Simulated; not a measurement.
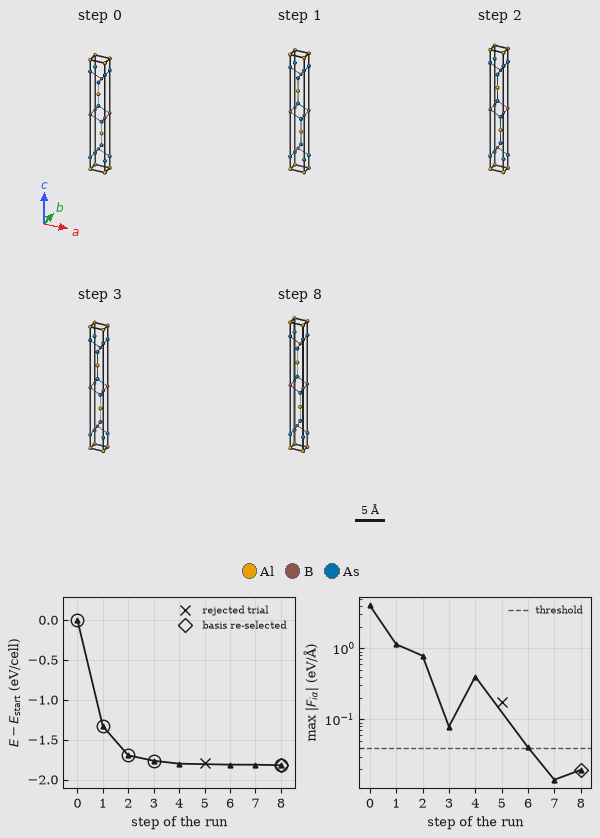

Frames of a relaxation of solid AlBAs2 (a generated structure, set up in R-3m) (coarse preliminary run), marked on the history of the run. A ball-and-stick model of the conventional cell (3 times the calculation's cell), seen slightly off an axis. Lengths and directions refer to the drawn axes.

Computed with an electronic-structure code, DFT PBE, scalar-relativistic, plane waves, PAW.

Input
```yaml
crystal:
  lattice:
    - [1.80408357, 1.04158814, 6.65115697]
    - [-1.80408357, 1.04158814, 6.65115697]
    - [0.0, -2.08317627, 6.65115697]
  atoms:
    - { symbol: Al, position: [0.0, 0.0, 0.0] }
    - { symbol: B, position: [0.5, 0.5, 0.5] }
    - { symbol: As, position: [0.89284098, 0.89284098, 0.89284098] }
    - { symbol: As, position: [0.10715902, 0.10715902, 0.10715902] }
basis:
  ecutwfc: 420
kpoints:
  mp_grid: { grid: [6, 6, 6] }
hamiltonian:
  xc: pbe
scf:
  occupations: { method: gaussian, width: 0.1 }
  lower_state_search: "off"
output:
  forces: true
  stress: true
  eigenvalues: true
relax:
  adjacent_minimum: "off"
  f_tol: 0.04
  max_steps: 70
  cell: { stress_tol: 0.4 }
```

Command:
```bash
dft run input.yaml --threads 1 --pin off --max-ram 2048MiB --backend cpu --events-out ev --progress --plain --runs-dir out
```

Q: What happens along the run?

A: Over 6 accepted moves (8 points after the start) the energy falls by 1.819 eV per cell of the calculation. The largest force component goes from 4 to 0.019 eV/Å. Pressure: 3.99 GPa at the start and 0.10 GPa at the end. The line search rejected the trial step at point 5 of the run, counted from 0. The SCF was repeated once at an unchanged geometry on a basis and grid sized afresh for the cell, which shifted the energy by 6.8 meV per cell of the calculation at most. The largest moves relative to the cell, 0.096 Å, are those of As3 and As4. As3 goes along −c. B and Al stay in place. The volume changes by −11.7 %, with a = b 3.608 → 3.161 Å (−12.4 %), c 19.953 → 22.951 Å (+15.0 %). Some distances before and after: As3–As3 3.608 → 3.161 Å, Al1–As3 2.138 → 2.556 Å, B2–As3 2.398 → 2.223 Å. Bond angles that change, for instance: B2–As4–B2 97.6° → 90.6°, As3–B2–As3 97.6° → 90.6°, As3–B2–As4 82.4° → 89.4°. The space group stays R-3m (No. 166). Cost: 28 s on 1 thread of Arm Neoverse V2 (shared host), peak memory 0.36 GiB. Energy changes below include the shifts from bases selected anew. From step 0 to 1: As atoms move most (0.07 Å), volume −5.2 %, energy −1.331 eV per cell of the calculation. From step 1 to 2: volume −6.1 %, energy −0.364 eV per cell of the calculation. From step 2 to 3: As atoms move most (0.03 Å), volume −1.2 %, energy −68.0 meV per cell of the calculation. From step 3 to 8: volume +0.3 %, energy −55.9 meV per cell of the calculation.
